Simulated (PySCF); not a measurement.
## Electronic structure of C4H8OSi2 in real space

```xyz
15

C     2.0717   -1.3070   -0.3577
C     1.9655   -0.2011    0.3653
Si    0.4750    0.9423    0.3806
C    -0.7822    0.7103   -1.0569
Si   -2.1805   -0.1036   -0.0261
C    -0.9875    0.2356    1.4886
O    -1.1147    0.0893    2.6772
H     2.9354   -1.9526   -0.3053
H     1.2980   -1.6169   -1.0418
H     2.7776    0.0524    1.0364
H     0.8926    2.3178    0.6643
H    -1.0819    1.6521   -1.5124
H    -0.4158    0.0970   -1.8769
H    -2.4054   -1.5230   -0.2948
H    -3.4522    0.6154    0.0102
```

Geometry: GFN2-xTB.

The calculation used PySCF 2.14.0, PBE0/pcSseg-1, SCF density, gas phase, non-relativistic.

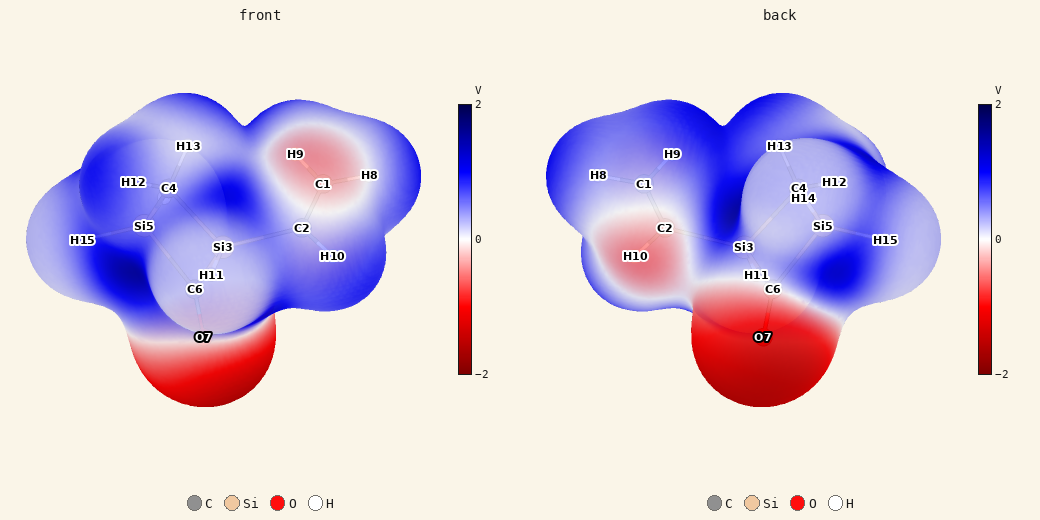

Figure 1. The molecular electrostatic potential painted on the density surface at 0.002 e/bohr³, seen from the front and from behind; the colour scale runs from red (negative) to blue (positive).

Question: Describe the electrostatic potential map.

Answer: The most negative region (about −1.6 V) lies over O7, the most positive (about +1.4 V) over Si3 and Si5. O7 is a likely acceptor of a hydrogen bond.

Question: What dipole moment does the calculation give?

Answer: Its dipole moment is 2.76 D.

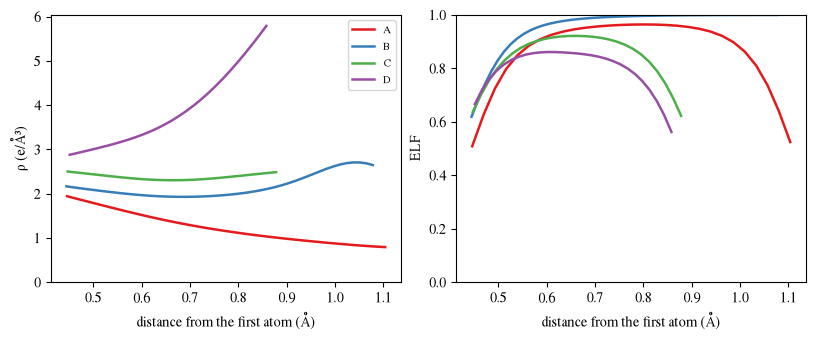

Figure 2. Electron density and electron localisation function along straight lines between neighbouring atoms. The curves leave out the atomic cores.

Question: Which curve belongs to which contact (C–C, C–H, C–O and C–Si)? The first atom named is at distance zero.

Answer: Curve A: C–Si (1.88 Å): ρ is about 0.94 e/Å³ halfway; the ELF peaks at about 0.95 between the atoms; localised, covalent bonding. Curve B: C–H (1.08 Å): the density is about 2 e/Å³ at the midpoint; the ELF climbs to about 1 towards the hydrogen, as it does in any bond to H: a covalent bond by its length. Curve C: C–C (1.33 Å): ρ at the midpoint is about 2.3 e/Å³; the ELF peaks at about 0.90 between the atoms; a short, multiple covalent bond. Curve D: C–O (1.20 Å): the density is about 3.3 e/Å³ at the midpoint; the ELF peaks at about 0.85 between the atoms; a multiple bond.

The PBE0/pcSseg-1 NMR shielding run behind this (15 atoms in its input) took 61 s of wall time on one thread of Arm Neoverse N1, with a peak memory of 0.79 GiB. The host was shared with other jobs, which can slow a run.
